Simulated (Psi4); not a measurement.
**Run report: CH₂F₂, single-point calculation**

CH₂F₂, SMILES FCF, computed with HF/def2-TZVP, RHF (Psi4 1.11).

The geometry comes from this level: PBE0-D4/def2-TZVP.

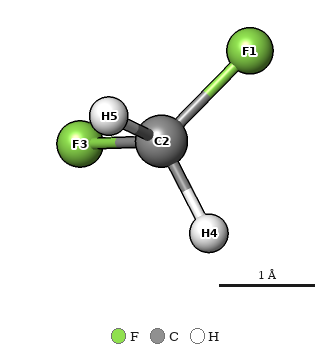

Fig. 1: The input geometry (ball-and-stick view, seen at a tilt; atoms are numbered from 1 in the order of the input).

Key numbers:

- outcome: converged
- total energy: −237.999147 hartree
- basis functions: 105
- HOMO: −14.55 eV
- LUMO: 4.38 eV
- dipole moment: 2.14 D
- hardware: 1 thread of Intel Xeon @ 2.50GHz (Skylake/Cascade Lake), 16 GiB of memory available, shared host
- wall time: 2.2 s
- peak memory: 0.2 GiB

Remarks:

These settings are looser than, or depart from, a standard set-up, so the numbers are not reference values for this system. Further notes kept with the run: Coulomb fitting set used for exchange.

The input (job.dat):
```
memory 1.6 GB

molecule {
  0 1
  F     -1.073300     0.191200     0.698300
  C      0.010100    -0.016900    -0.082300
  F      1.090500    -0.179200     0.713200
  H     -0.142700    -0.932900    -0.659500
  H      0.165300     0.864200    -0.711100
  symmetry c1
}

set globals {
  reference rhf
  puream true
  scf_type df
  df_basis_scf def2-universal-jfit
}

energy_value, wavefunction = energy("scf/def2-TZVP", return_wfn=True)
```

Command:
```bash
psi4 -i job.dat -o job.out -n 1
```

Log:
```
Psi4 1.11 release

   => Loading Basis Set <=

    Name: DEF2-TZVP
    Role: ORBITAL
    Keyword: BASIS

         ---------------------------------------------------------
                                   SCF
                              RHF Reference
                        1 Threads,   1525 MiB Core
         ---------------------------------------------------------

  ==> Geometry <==

    Molecular point group: c1
    Full point group: C1

    Geometry (in Angstrom), charge = 0, multiplicity = 1:

       Center              X                  Y                   Z               Mass
    ------------   -----------------  -----------------  -----------------  -----------------
         F           -1.082350704635     0.192047042128     0.228271803451    18.998403162730
         C            0.001049295365    -0.016052957872    -0.552328196549    12.000000000000
         F            1.081449295365    -0.178352957872     0.243171803451    18.998403162730
         H           -0.151750704635    -0.932052957872    -1.129528196549     1.007825032230
         H            0.156249295365     0.865047042128    -1.181128196549     1.007825032230

  Running in c1 symmetry.

  Rotational constants: A =      1.66146  B =      0.35522  C =      0.31074 [cm^-1]
  Rotational constants: A =  49809.34438  B =  10649.09100  C =   9315.63596 [MHz]
  Nuclear repulsion =   77.468210530799951

  Charge       = 0
  Multiplicity = 1
  Electrons    = 26
  Nalpha       = 13
  Nbeta        = 13

  ==> Algorithm <==

  SCF Algorithm Type is DF.
  DIIS enabled.
  MOM disabled.
  Fractional occupation disabled.
  Guess Type is SAD.
  Energy threshold   = 1.00e-06
  Density threshold  = 1.00e-06
  Integral threshold = 1.00e-12

  ==> Primary Basis <==

  Basis Set: DEF2-TZVP
    Blend: DEF2-TZVP
    Number of shells: 41
    Number of basis functions: 105
    Number of Cartesian functions: 120
    Spherical Harmonics?: true
    Max angular momentum: 3

   => Loading Basis Set <=

    Name: DEF2-UNIVERSAL-JFIT
    Role: JKFIT
    Keyword: DF_BASIS_SCF

  ==> Integral Setup <==

  DFHelper Memory: AOs need 0.016 GiB; user supplied 1.118 GiB.
  SCF_SUBTYPE=INCORE selected. In-core MEM_DF algorithm will be used.
  Using in-core AOs.

  ==> MemDFJK: Density-Fitted J/K Matrices <==

    J tasked:                   Yes
    K tasked:                   Yes
    wK tasked:                   No
    Memory [MiB]:              1144
    Algorithm:                 Core
    Schwarz Cutoff:           1E-12
    Mask sparsity (%):       0.7256
    Fitting Condition:        1E-10

   => Auxiliary Basis Set <=

  Basis Set: DEF2-UNIVERSAL-JFIT
    Blend: DEF2-UNIVERSAL-JFIT
    Number of shells: 55
    Number of basis functions: 169
    Number of Cartesian functions: 207
    Spherical Harmonics?: true
    Max angular momentum: 4

  Minimum eigenvalue in the overlap matrix is 2.3921063757E-03.
  Reciprocal condition number of the overlap matrix is 3.8328360188E-04.
    Using symmetric orthogonalization.

  ==> Pre-Iterations <==

  SCF Guess: Superposition of Atomic Densities via on-the-fly atomic UHF (no occupation information).

   -------------------------
    Irrep   Nso     Nmo
   -------------------------
     A        105     105
   -------------------------
    Total     105     105
   -------------------------

  ==> Iterations <==

                           Total Energy        Delta E     RMS |[F,P]|

   @DF-RHF iter SAD:  -237.36948393114179   -2.37369e+02   0.00000e+00
   @DF-RHF iter   1:  -237.95359515603619   -5.84111e-01   3.27363e-03 ADIIS/DIIS
   @DF-RHF iter   2:  -237.98779317256219   -3.41980e-02   1.89488e-03 ADIIS/DIIS
   @DF-RHF iter   3:  -237.99859583850400   -1.08027e-02   2.74422e-04 ADIIS/DIIS
   @DF-RHF iter   4:  -237.99912351410799   -5.27676e-04   4.97058e-05 DIIS
   @DF-RHF iter   5:  -237.99914470875675   -2.11946e-05   1.52106e-05 DIIS
   @DF-RHF iter   6:  -237.99914703693844   -2.32818e-06   4.20022e-06 DIIS
   @DF-RHF iter   7:  -237.99914725146851   -2.14530e-07   8.44471e-07 DIIS
  Energy and wave function converged.

  ==> Post-Iterations <==

    Orbital Energies [Eh]
    ---------------------

    Doubly Occupied:

       1A    -26.309222     2A    -26.309205     3A    -11.404888
       4A     -1.662585     5A     -1.601635     6A     -0.969580
       7A     -0.779140     8A     -0.771273     9A     -0.756970
      10A     -0.667512    11A     -0.633265    12A     -0.621447
      13A     -0.534522

    Virtual:

      14A      0.161014    15A      0.209515    16A      0.211231
      17A      0.229303    18A      0.355315    19A      0.363237
      20A      0.492389    21A      0.494100    22A      0.602826
      23A      0.608937    24A      0.646289    25A      0.709415
      26A      0.734365    27A      0.746837    28A      0.886941
      29A      0.911664    30A      0.916860    31A      1.014913
      32A      1.077019    33A      1.090635    34A      1.153495
      35A      1.166302    36A      1.265543    37A      1.610540
      38A      1.681051    39A      1.845672    40A      1.872816
      41A      1.882375    42A      2.049015    43A      2.124632
      44A      2.127201    45A      2.215990    46A      2.234500
      47A      2.362521    48A      2.513108    49A      2.609654
      50A      2.628338    51A      2.670359    52A      2.689125
      53A      2.698389    54A      2.706274    55A      2.926636
      56A      3.002561    57A      3.012372    58A      3.153822
      59A      3.264943    60A      3.315664    61A      3.483389
      62A      3.560779    63A      3.567156    64A      3.592369
      65A      3.656234    66A      3.697087    67A      3.805029
      68A      3.827180    69A      4.079354    70A      4.092381
      71A      4.107133    72A      4.167851    73A      4.226494
      74A      4.278997    75A      4.525895    76A      4.607297
      77A      5.436909    78A      5.531135    79A      7.405037
      80A      7.405973    81A      7.410535    82A      7.416137
      83A      7.419629    84A      7.438525    85A      7.481253
      86A      7.579688    87A      7.634035    88A      7.778009
      89A      7.794305    90A      7.822271    91A      7.910460
      92A      8.057744    93A      8.962842    94A      9.016131
      95A      9.043226    96A      9.064431    97A      9.359268
      98A      9.422855    99A      9.433768   100A      9.561532
     101A      9.615217   102A      9.661357   103A     23.574856
     104A     58.898199   105A     59.069464

    Final Occupation by Irrep:
              A
    DOCC [    13 ]
    NA   [    13 ]
    NB   [    13 ]

  @DF-RHF Final Energy:  -237.99914725146851

   => Energetics <=

    Nuclear Repulsion Energy =             77.4682105307999507
    One-Electron Energy =                -484.8922916944419512
    Two-Electron Energy =                 169.4249339121734579
    Total Energy =                       -237.9991472514685142

Computation Completed

Properties will be evaluated at   0.000000,   0.000000,   0.000000 [a0]

Properties computed using the SCF density matrix

 Multipole Moments:

 ------------------------------------------------------------------------------------
     Multipole            Electronic (a.u.)      Nuclear  (a.u.)        Total (a.u.)
 ------------------------------------------------------------------------------------

 L = 1.  Multiply by 2.5417464519 to convert [e a0] to [Debye]
 Dipole X            :         -0.0034804            0.0050676            0.0015873
 Dipole Y            :          0.0511992           -0.0757344           -0.0245351
 Dipole Z            :          1.7674890           -2.6109082           -0.8434192
 Magnitude           :                                                    0.8437774

 ------------------------------------------------------------------------------------

	total time  =          1 seconds =       0.02 minutes

    Psi4 run time: 0:00:00.94
```

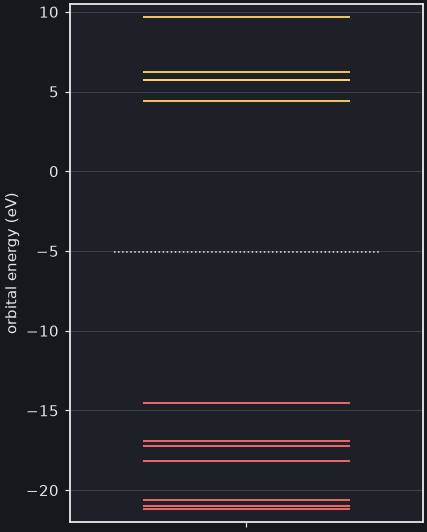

Fig. 2: Orbital energies near the frontier; the dotted line parts filled from empty levels, and levels within 0.02 eV of each other stand side by side. Highest filled −14.55 eV, lowest empty 4.38 eV, 18.93 eV apart.
